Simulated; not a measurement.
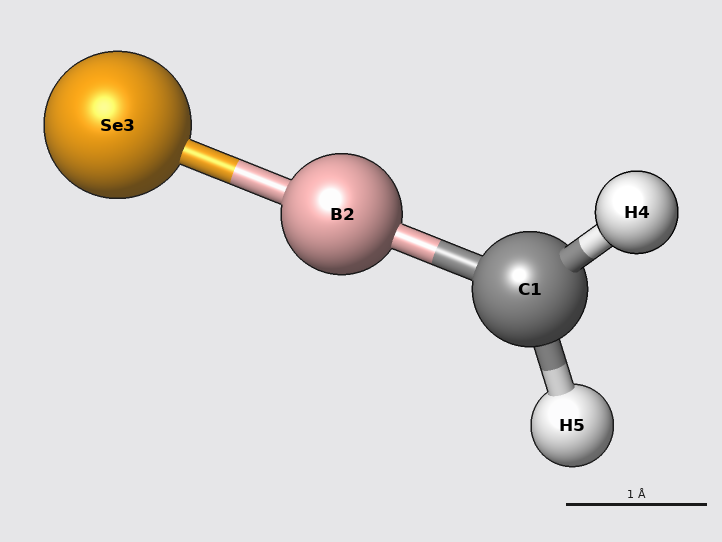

The atoms are numbered. The species has charge +1 and is a spin singlet. The geometry was computed by an optimisation with PBE0-D4/def2-TZVP. No frequency run is at hand to confirm it as a minimum.

What are the angles B2–C1–H4, H4–C1–H5, C1–B2–Se3?

| angle | degrees |
| --- | --- |
| B2–C1–H4 | 122.1 |
| H4–C1–H5 | 115.8 |
| C1–B2–Se3 | 180.0 |

The PBE0-D4/def2-TZVP run behind this (5 atoms in its input) took 10 s on 2 threads of Intel Xeon Platinum 8488C. The host was shared with other jobs. The program was a development build.
